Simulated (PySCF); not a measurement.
**trimethylgallium (C3H9Ga): NMR shifts at several levels of theory**

Aim: compute the NMR shifts of trimethylgallium (C3H9Ga) (`[CH3][Ga]([CH3])[CH3]`) at several levels, and see how far they spread and what each costs.

The runs use PySCF 2.14.0, with density-fitted response routines of our own; the level of theory stands in each step. All values are computed, except where a source is named. Atoms count from 0, in the outputs and in this text.

### 1 The starting structure

13 atoms, charge 0, multiplicity 1; geometry from: GFN2-xTB. The atoms were then displaced at random by about 0.01 Å, so the start is not that level's minimum.

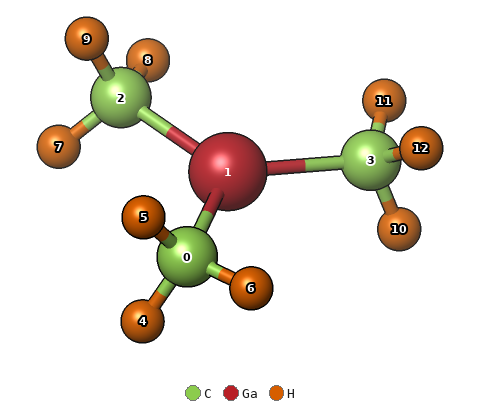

The starting geometry (carbon green, gallium red, hydrogen orange), atoms numbered; sticks join atoms by distance.

### 2 Geometry optimisation at PBE0-D3(BJ)/def2-SVP

Job settings and geometry (Å):

```
{"job": {"xc": "PBE0", "basis": "def2-SVP", "d3": "d3bj", "grid": 1, "shake": 0.01, "kind": "geom"}, "charge": 0, "multiplicity": 1}
C     -0.661550     1.880710     0.264840
Ga    -0.010650    -0.022270     0.083230
C      1.980830    -0.381880     0.263230
C     -1.290250    -1.538710    -0.280760
H     -0.307940     2.522500    -0.566570
H     -0.342540     2.365820     1.192300
H     -1.764420     1.955270     0.242300
H      2.592890     0.283950    -0.389590
H      2.255640    -1.407400     0.043240
H      2.334390    -0.189560     1.305210
H     -1.718770    -1.490440    -1.290660
H     -0.849500    -2.519820    -0.141750
H     -2.212320    -1.475060     0.386060
```

Command:

```console
> OMP_NUM_THREADS=1 python probes_run.py task.json out
```

This one command runs all jobs of the session in turn.

Standard output:

```text
step   0  E = -2043.85733125  max force = 0.019899
step   1  E = -2043.86133776  max force = 0.004904
step   2  E = -2043.86155856  max force = 0.001467
step   3  E = -2043.86167173  max force = 0.000977
step   4  E = -2043.86171141  max force = 0.000864
step   5  E = -2043.86172534  max force = 0.000437
optimisation converged
```

Run time: 55 s. Hardware: 1 thread of Arm Neoverse N1, shared host; peak memory 0.51 GiB.

The steps of the relaxation:

| step | energy from step 0 (eV) | largest force component (eV/Å) |
| --- | --- | --- |
| 0 | 0.0000 | 1.0232 |
| 1 | -0.1090 | 0.2522 |
| 2 | -0.1150 | 0.0754 |
| 3 | -0.1181 | 0.0502 |
| 4 | -0.1192 | 0.0444 |
| 5 | -0.1196 | 0.0225 |

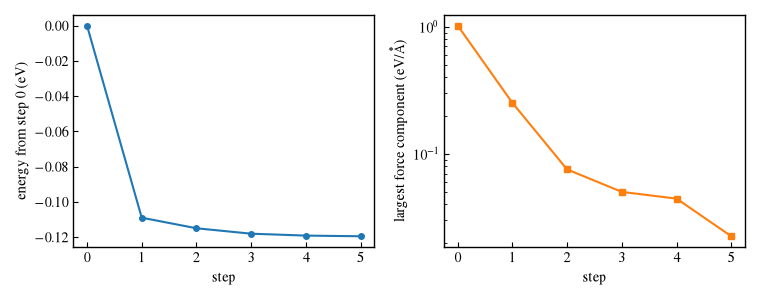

Energy and largest force along the relaxation.

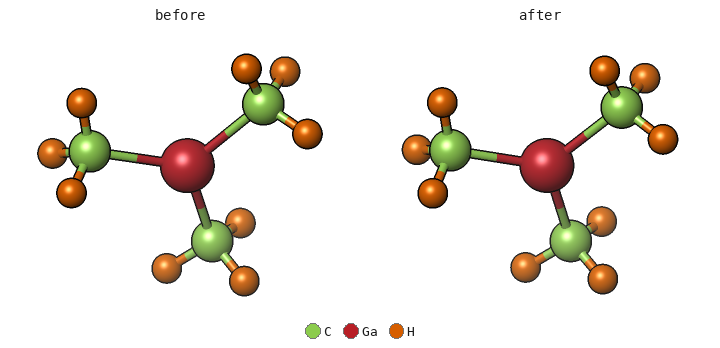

The geometry before (left) and after (right).

Close pairs (by a distance rule), those that changed most:

| bond | before (Å) | after (Å) | change (Å) |
| --- | --- | --- | --- |
| Ga1–C2 | 2.032 | 1.976 | -0.056 |
| Ga1–C3 | 2.017 | 1.975 | -0.043 |
| C0–Ga1 | 2.019 | 1.977 | -0.042 |
| C3–H12 | 1.140 | 1.102 | -0.038 |
| C2–H8 | 1.084 | 1.100 | +0.015 |
| C3–H11 | 1.085 | 1.100 | +0.015 |
| C2–H9 | 1.117 | 1.103 | -0.014 |
| C2–H7 | 1.115 | 1.102 | -0.013 |

The final coordinates are the input of the step that follows.

| at the end point | value |
| --- | --- |
| point group (found at 0.08 Å tolerance) | C1 |
| rotational constants (GHz, main isotopes) | 5.014, 4.808, 2.572 |
| dipole moment (D) | 0.03 |

### 3 NMR shieldings: HF/pcSseg-2

Job settings and geometry (Å):

```
{"job": {"kind": "nmr", "xc": "HF", "basis": "pcSseg-2", "pop": false}, "charge": 0, "multiplicity": 1}
C     -0.651650     1.828238     0.219866
Ga    -0.004424    -0.035280     0.088419
C      1.939464    -0.360747     0.226528
C     -1.292916    -1.506209    -0.185552
H     -0.267929     2.421480    -0.627239
H     -0.266939     2.306242     1.135771
H     -1.748882     1.902908     0.221627
H      2.493905     0.292585    -0.466891
H      2.219524    -1.404830     0.024552
H      2.285216    -0.103385     1.242221
H     -1.727590    -1.422293    -1.196751
H     -0.840223    -2.504142    -0.093133
H     -2.133652    -1.430992     0.522882
```

Level: GIAO HF/pcSseg-2 NMR shielding, non-relativistic, gas phase.

Standard output:

```text
final grid: 95264 points
cycle   1  E = -2042.1013074719  dE = -5.485e-01  |g| = 6.022e-01  |ddm| = 2.197e+00
cycle   2  E = -2042.1387860065  dE = -3.748e-02  |g| = 4.322e-01  |ddm| = 4.521e-01
cycle   3  E = -2042.1502359364  dE = -1.145e-02  |g| = 7.042e-02  |ddm| = 1.283e-01
cycle   4  E = -2042.1514553954  dE = -1.219e-03  |g| = 9.902e-03  |ddm| = 8.131e-02
cycle   5  E = -2042.1515006314  dE = -4.524e-05  |g| = 2.676e-03  |ddm| = 1.880e-02
cycle   6  E = -2042.1515032537  dE = -2.622e-06  |g| = 7.125e-04  |ddm| = 3.577e-03
cycle   7  E = -2042.1515035652  dE = -3.115e-07  |g| = 1.134e-04  |ddm| = 1.892e-03
cycle   8  E = -2042.1515035749  dE = -9.732e-09  |g| = 1.659e-05  |ddm| = 3.378e-04
cycle   9  E = -2042.1515035751  dE = -1.446e-10  |g| = 5.907e-06  |ddm| = 2.886e-05
converged SCF energy = -2042.1515035751

GIAO shielding tensors (ppm)
atom      isotropic    diamagn.    paramagn.     s11        s22        s33       span
  0 C      196.826     235.527     -38.701    185.067    200.441    204.968     19.901
  1 Ga    1248.821    2642.552   -1393.731   1173.167   1206.002   1367.294    194.126
  2 C      196.107     235.064     -38.957    184.899    199.795    203.626     18.727
  3 C      195.391     234.895     -39.504    184.702    198.513    202.958     18.257
  4 H       31.971      29.327       2.643     27.395     28.886     39.631     12.235
  5 H       31.868      29.230       2.638     27.076     29.085     39.443     12.367
  6 H       31.648      29.323       2.325     26.320     29.336     39.288     12.968
  7 H       31.787      29.201       2.586     26.943     29.107     39.312     12.369
  8 H       31.591      29.086       2.505     26.301     29.133     39.337     13.036
  9 H       31.925      29.036       2.889     27.393     28.894     39.488     12.095
 10 H       31.886      29.087       2.799     27.541     28.744     39.374     11.833
 11 H       31.551      29.026       2.525     26.259     29.111     39.283     13.023
 12 H       31.709      28.994       2.714     26.899     28.970     39.256     12.357
```

Wall time 49 s (1 thread of Arm Neoverse N1, shared host); peak memory 1.2 GiB.

The references, computed at this level on geometries of the same kind, shield at (ppm): 1H TMS 31.68, 13C TMS 191.5, 71Ga GaH4- 1831. Their shielding less the atom's gives the shift. The references are single molecules in the gas phase. Shifts against hydride references such as AlH4− lie on their own scale. Atoms listed in one row are averaged.

| atoms | environment | σ (ppm) | δ (ppm) |
| --- | --- | --- | --- |
| C0, C2, C3 | methyl carbon bonded to Ga | 196.1 | -4.6 |
| H4, H5, H6, H7, H8 and 4 more | hydrogen on a methyl carbon bonded to Ga | 31.77 | -0.09 |
| Ga1 | Ga bonded to 3 C | 1249 | 582 |

### 4 Nuclear shieldings: LDA/pcSseg-2

The job, as its differences from that of step 3:

```diff
@@ -1,2 +1,2 @@
-{"job": {"kind": "nmr", "xc": "HF", "basis": "pcSseg-2", "pop": false}, "charge": 0, "multiplicity": 1}
+{"job": {"kind": "nmr", "xc": "LDA", "basis": "pcSseg-2", "pop": false}, "charge": 0, "multiplicity": 1}
 C     -0.651650     1.828238     0.219866
```

Method: GIAO LDA/pcSseg-2 NMR shielding, non-relativistic, gas phase.

Standard output:

```text
coarse grid: 45208 points
cycle   1  E = -2040.2208769881  dE = -5.474e-01  |g| = 1.760e+00  |ddm| = 2.448e+00
cycle   2  E = -2039.6091767814  dE =  6.117e-01  |g| = 2.871e+00  |ddm| = 1.735e+00
cycle   3  E = -2040.5210681028  dE = -9.119e-01  |g| = 1.608e-01  |ddm| = 1.228e+00
cycle   4  E = -2040.5214754315  dE = -4.073e-04  |g| = 9.683e-02  |ddm| = 1.320e-01
cycle   5  E = -2040.5235255774  dE = -2.050e-03  |g| = 1.103e-02  |ddm| = 6.642e-02
cycle   6  E = -2040.5235556600  dE = -3.008e-05  |g| = 3.565e-03  |ddm| = 1.583e-02
cycle   7  E = -2040.5235597229  dE = -4.063e-06  |g| = 3.543e-04  |ddm| = 4.907e-03
final grid: 95264 points
cycle   8  E = -2040.5235428832  dE =  9.678e-09  |g| = 6.558e-04  |ddm| = 2.585e-03
cycle   9  E = -2040.5235426592  dE =  2.241e-07  |g| = 1.247e-03  |ddm| = 1.058e-03
cycle  10  E = -2040.5235429627  dE = -3.036e-07  |g| = 5.715e-05  |ddm| = 7.197e-04
cycle  11  E = -2040.5235429636  dE = -8.508e-10  |g| = 9.025e-06  |ddm| = 5.021e-05
converged SCF energy = -2040.5235429636

GIAO shielding tensors (ppm)
atom      isotropic    diamagn.    paramagn.     s11        s22        s33       span
  0 C      178.356     241.813     -63.457    155.375    187.093    192.601     37.227
  1 Ga     775.002    2640.644   -1865.643    593.965    631.772   1099.269    505.304
  2 C      177.371     241.506     -64.134    155.122    184.253    192.738     37.616
  3 C      176.427     241.394     -64.968    155.077    181.699    192.504     37.427
  4 H       30.815      29.294       1.521     26.635     28.066     37.743     11.108
  5 H       30.659      29.228       1.431     26.290     28.245     37.441     11.151
  6 H       30.303      29.360       0.943     25.532     28.459     36.918     11.387
  7 H       30.547      29.200       1.346     26.144     28.248     37.248     11.104
  8 H       30.260      29.211       1.049     25.554     28.253     36.972     11.418
  9 H       30.754      29.071       1.683     26.623     28.056     37.584     10.961
 10 H       30.701      29.092       1.609     26.744     27.890     37.470     10.726
 11 H       30.212      29.153       1.059     25.498     28.228     36.910     11.413
 12 H       30.460      29.059       1.401     26.117     28.100     37.163     11.045
```

Run time: 68 s. Hardware: 1 thread of Arm Neoverse N1, shared host; peak memory 1.1 GiB.

Key values: δ C0 2.9, Ga1 886, H4 0.25 ppm (means over like atoms).

### 5 Nuclear shieldings: PBE/pcSseg-2

The job, as its differences from that of step 4:

```diff
@@ -1,2 +1,2 @@
-{"job": {"kind": "nmr", "xc": "LDA", "basis": "pcSseg-2", "pop": false}, "charge": 0, "multiplicity": 1}
+{"job": {"kind": "nmr", "xc": "PBE", "basis": "pcSseg-2", "pop": false}, "charge": 0, "multiplicity": 1}
 C     -0.651650     1.828238     0.219866
```

Method: GIAO PBE/pcSseg-2 NMR shielding, non-relativistic, gas phase.

Standard output:

```text
coarse grid: 45208 points
cycle   1  E = -2043.9430965216  dE = -5.573e-01  |g| = 1.644e+00  |ddm| = 2.371e+00
cycle   2  E = -2043.4154276089  dE =  5.277e-01  |g| = 2.669e+00  |ddm| = 1.721e+00
cycle   3  E = -2044.2186822976  dE = -8.033e-01  |g| = 1.449e-01  |ddm| = 1.182e+00
cycle   4  E = -2044.2181796653  dE =  5.026e-04  |g| = 9.962e-02  |ddm| = 1.070e-01
cycle   5  E = -2044.2203818788  dE = -2.202e-03  |g| = 5.858e-03  |ddm| = 6.483e-02
cycle   6  E = -2044.2203883441  dE = -6.465e-06  |g| = 2.654e-03  |ddm| = 9.202e-03
final grid: 95264 points
cycle   7  E = -2044.2203901131  dE =  1.255e-06  |g| = 4.221e-03  |ddm| = 7.998e-03
cycle   8  E = -2044.2203854363  dE =  4.677e-06  |g| = 8.390e-03  |ddm| = 8.834e-03
cycle   9  E = -2044.2203934363  dE = -8.000e-06  |g| = 8.869e-04  |ddm| = 3.969e-03
cycle  10  E = -2044.2203936577  dE = -2.213e-07  |g| = 1.013e-05  |ddm| = 1.117e-03
cycle  11  E = -2044.2203936577  dE = -2.183e-11  |g| = 2.990e-06  |ddm| = 1.168e-05
converged SCF energy = -2044.2203936577

GIAO shielding tensors (ppm)
atom      isotropic    diamagn.    paramagn.     s11        s22        s33       span
  0 C      179.083     240.579     -61.496    159.981    186.387    190.881     30.901
  1 Ga     876.581    2641.302   -1764.721    728.175    763.405   1138.163    409.988
  2 C      178.164     240.246     -62.081    159.755    183.730    191.007     31.251
  3 C      177.286     240.054     -62.768    159.726    181.356    190.775     31.049
  4 H       31.271      29.529       1.743     27.196     28.598     38.020     10.824
  5 H       31.133      29.432       1.701     26.865     28.773     37.760     10.895
  6 H       30.830      29.547       1.283     26.149     28.969     37.371     11.222
  7 H       31.025      29.414       1.611     26.719     28.775     37.583     10.864
  8 H       30.784      29.378       1.406     26.165     28.768     37.421     11.256
  9 H       31.212      29.279       1.933     27.182     28.590     37.863     10.681
 10 H       31.161      29.321       1.839     27.304     28.428     37.750     10.446
 11 H       30.736      29.307       1.429     26.105     28.743     37.359     11.254
 12 H       30.944      29.225       1.719     26.693     28.631     37.509     10.816
```

Run time: 82 s. Hardware: 1 thread of Arm Neoverse N1, shared host; peak memory 1.2 GiB.

In short: δ C0 1.2, Ga1 800, H4 0.17 ppm (means over like atoms).

### 6 NMR shieldings: BLYP/pcSseg-2

The job, as its differences from that of step 5:

```diff
@@ -1,2 +1,2 @@
-{"job": {"kind": "nmr", "xc": "PBE", "basis": "pcSseg-2", "pop": false}, "charge": 0, "multiplicity": 1}
+{"job": {"kind": "nmr", "xc": "BLYP", "basis": "pcSseg-2", "pop": false}, "charge": 0, "multiplicity": 1}
 C     -0.651650     1.828238     0.219866
```

With the program's defaults for keys left out, this is: GIAO BLYP/pcSseg-2 NMR shielding, non-relativistic, gas phase.

Standard output:

```text
coarse grid: 45208 points
cycle   1  E = -2044.3856219172  dE = -5.260e-01  |g| = 1.692e+00  |ddm| = 2.378e+00
cycle   2  E = -2043.7762635838  dE =  6.094e-01  |g| = 2.786e+00  |ddm| = 1.857e+00
cycle   3  E = -2044.6855046246  dE = -9.092e-01  |g| = 1.400e-01  |ddm| = 1.303e+00
cycle   4  E = -2044.6851007518  dE =  4.039e-04  |g| = 9.507e-02  |ddm| = 9.631e-02
cycle   5  E = -2044.6870666913  dE = -1.966e-03  |g| = 6.047e-03  |ddm| = 6.403e-02
cycle   6  E = -2044.6870739907  dE = -7.299e-06  |g| = 2.671e-03  |ddm| = 9.191e-03
final grid: 95264 points
cycle   7  E = -2044.6870581036  dE =  1.213e-06  |g| = 4.136e-03  |ddm| = 8.134e-03
cycle   8  E = -2044.6870534985  dE =  4.605e-06  |g| = 8.186e-03  |ddm| = 9.070e-03
cycle   9  E = -2044.6870614527  dE = -7.954e-06  |g| = 9.124e-04  |ddm| = 4.065e-03
cycle  10  E = -2044.6870616812  dE = -2.285e-07  |g| = 1.656e-05  |ddm| = 1.156e-03
cycle  11  E = -2044.6870616812  dE = -6.321e-11  |g| = 6.158e-06  |ddm| = 1.696e-05
converged SCF energy = -2044.6870616812

GIAO shielding tensors (ppm)
atom      isotropic    diamagn.    paramagn.     s11        s22        s33       span
  0 C      173.923     238.909     -64.985    154.238    181.053    186.478     32.240
  1 Ga     839.845    2639.581   -1799.736    680.139    715.918   1123.479    443.340
  2 C      172.947     238.594     -65.647    153.989    178.234    186.618     32.629
  3 C      171.996     238.399     -66.403    153.884    175.759    186.344     32.460
  4 H       31.429      29.816       1.613     27.560     28.899     37.828     10.268
  5 H       31.290      29.753       1.537     27.231     29.063     37.575     10.344
  6 H       30.989      29.885       1.104     26.523     29.231     37.214     10.691
  7 H       31.181      29.725       1.456     27.084     29.061     37.398     10.314
  8 H       30.943      29.724       1.219     26.541     29.031     37.258     10.717
  9 H       31.369      29.608       1.761     27.543     28.894     37.668     10.125
 10 H       31.318      29.611       1.706     27.670     28.731     37.551      9.881
 11 H       30.893      29.673       1.220     26.480     29.006     37.194     10.713
 12 H       31.100      29.565       1.535     27.060     28.917     37.322     10.262
```

Wall time 82 s (1 thread of Arm Neoverse N1, shared host); peak memory 1.2 GiB.

Key values: δ C0 2.1, Ga1 821, H4 0.21 ppm (means over like atoms).

### 7 NMR shieldings: BP86/pcSseg-2

The job, as its differences from that of step 6:

```diff
@@ -1,2 +1,2 @@
-{"job": {"kind": "nmr", "xc": "BLYP", "basis": "pcSseg-2", "pop": false}, "charge": 0, "multiplicity": 1}
+{"job": {"kind": "nmr", "xc": "BP86", "basis": "pcSseg-2", "pop": false}, "charge": 0, "multiplicity": 1}
 C     -0.651650     1.828238     0.219866
```

With the program's defaults for keys left out, this is: GIAO BP86/pcSseg-2 NMR shielding, non-relativistic, gas phase.

Standard output:

```text
coarse grid: 45208 points
cycle   1  E = -2044.6838321409  dE = -5.529e-01  |g| = 1.637e+00  |ddm| = 2.356e+00
cycle   2  E = -2044.1696944306  dE =  5.141e-01  |g| = 2.662e+00  |ddm| = 1.657e+00
cycle   3  E = -2044.9556096273  dE = -7.859e-01  |g| = 1.514e-01  |ddm| = 1.134e+00
cycle   4  E = -2044.9550503503  dE =  5.593e-04  |g| = 1.058e-01  |ddm| = 1.134e-01
cycle   5  E = -2044.9575474472  dE = -2.497e-03  |g| = 6.549e-03  |ddm| = 6.576e-02
cycle   6  E = -2044.9575558831  dE = -8.436e-06  |g| = 2.712e-03  |ddm| = 9.906e-03
final grid: 95264 points
cycle   7  E = -2044.9575443288  dE =  1.103e-06  |g| = 4.311e-03  |ddm| = 8.122e-03
cycle   8  E = -2044.9575392661  dE =  5.063e-06  |g| = 8.592e-03  |ddm| = 9.070e-03
cycle   9  E = -2044.9575476492  dE = -8.383e-06  |g| = 9.140e-04  |ddm| = 4.065e-03
cycle  10  E = -2044.9575479162  dE = -2.670e-07  |g| = 1.049e-05  |ddm| = 1.154e-03
cycle  11  E = -2044.9575479163  dE = -3.001e-11  |g| = 4.144e-06  |ddm| = 1.176e-05
converged SCF energy = -2044.9575479163

GIAO shielding tensors (ppm)
atom      isotropic    diamagn.    paramagn.     s11        s22        s33       span
  0 C      177.977     240.641     -62.665    158.532    185.483    189.915     31.383
  1 Ga     854.498    2641.149   -1786.651    698.152    733.641   1131.701    433.549
  2 C      177.079     240.328     -63.249    158.291    182.896    190.050     31.760
  3 C      176.217     240.184     -63.967    158.232    180.585    189.835     31.603
  4 H       31.294      29.669       1.625     27.263     28.655     37.963     10.699
  5 H       31.154      29.570       1.584     26.933     28.829     37.699     10.766
  6 H       30.843      29.682       1.161     26.218     29.023     37.289     11.071
  7 H       31.048      29.565       1.483     26.788     28.832     37.525     10.737
  8 H       30.797      29.514       1.283     26.231     28.823     37.337     11.106
  9 H       31.236      29.426       1.810     27.249     28.648     37.811     10.563
 10 H       31.187      29.474       1.713     27.372     28.486     37.703     10.331
 11 H       30.749      29.463       1.286     26.174     28.798     37.275     11.101
 12 H       30.965      29.383       1.583     26.759     28.689     37.448     10.689
```

It took 83 s on 1 thread of Arm Neoverse N1, shared host; peak memory 1.2 GiB.

This run: δ C0 2.1, Ga1 810, H4 0.20 ppm (means over like atoms).

### 8 Shielding tensors: OPBE/pcSseg-2

The job, as its differences from that of step 7:

```diff
@@ -1,2 +1,2 @@
-{"job": {"kind": "nmr", "xc": "BP86", "basis": "pcSseg-2", "pop": false}, "charge": 0, "multiplicity": 1}
+{"job": {"kind": "nmr", "xc": "OPBE", "basis": "pcSseg-2", "pop": false}, "charge": 0, "multiplicity": 1}
 C     -0.651650     1.828238     0.219866
```

Level: GIAO OPBE/pcSseg-2 NMR shielding, non-relativistic, gas phase.

Standard output:

```text
coarse grid: 45208 points
cycle   1  E = -2044.9817219082  dE = -6.551e-01  |g| = 1.264e+00  |ddm| = 2.385e+00
cycle   2  E = -2044.6797256893  dE =  3.020e-01  |g| = 1.947e+00  |ddm| = 1.593e+00
cycle   3  E = -2045.1761625319  dE = -4.964e-01  |g| = 1.581e-01  |ddm| = 1.042e+00
cycle   4  E = -2045.1757111133  dE =  4.514e-04  |g| = 9.891e-02  |ddm| = 1.001e-01
cycle   5  E = -2045.1778918845  dE = -2.181e-03  |g| = 2.435e-03  |ddm| = 6.670e-02
cycle   6  E = -2045.1778925189  dE = -6.344e-07  |g| = 1.095e-03  |ddm| = 4.673e-03
final grid: 95264 points
cycle   7  E = -2045.1779402274  dE = -2.101e-08  |g| = 1.536e-03  |ddm| = 5.327e-03
cycle   8  E = -2045.1779397446  dE =  4.828e-07  |g| = 2.859e-03  |ddm| = 3.028e-03
cycle   9  E = -2045.1779406925  dE = -9.478e-07  |g| = 3.343e-04  |ddm| = 1.353e-03
cycle  10  E = -2045.1779407200  dE = -2.755e-08  |g| = 8.419e-06  |ddm| = 3.652e-04
cycle  11  E = -2045.1779407201  dE = -2.137e-11  |g| = 5.659e-06  |ddm| = 1.606e-05
converged SCF energy = -2045.1779407201

GIAO shielding tensors (ppm)
atom      isotropic    diamagn.    paramagn.     s11        s22        s33       span
  0 C      186.474     241.829     -55.355    172.047    191.781    195.595     23.548
  1 Ga    1000.901    2646.008   -1645.107    897.942    930.054   1174.708    276.765
  2 C      185.744     241.458     -55.713    171.903    189.612    195.718     23.815
  3 C      185.054     241.154     -56.100    172.035    187.615    195.513     23.478
  4 H       31.397      29.213       2.183     27.138     28.606     38.446     11.308
  5 H       31.280      29.039       2.241     26.826     28.786     38.228     11.401
  6 H       31.039      29.139       1.900     26.152     29.009     37.954     11.802
  7 H       31.183      29.039       2.143     26.684     28.792     38.072     11.388
  8 H       30.992      28.920       2.072     26.155     28.812     38.010     11.855
  9 H       31.339      28.865       2.474     27.124     28.593     38.299     11.174
 10 H       31.290      28.977       2.314     27.235     28.442     38.194     10.959
 11 H       30.947      28.797       2.150     26.098     28.789     37.954     11.857
 12 H       31.108      28.737       2.371     26.654     28.652     38.018     11.364
```

Run time: 84 s. Hardware: 1 thread of Arm Neoverse N1, shared host; peak memory 1.2 GiB.

In short: δ C0 -1.3, Ga1 694, H4 0.02 ppm (means over like atoms).

(Continued in part 2 of 2.)
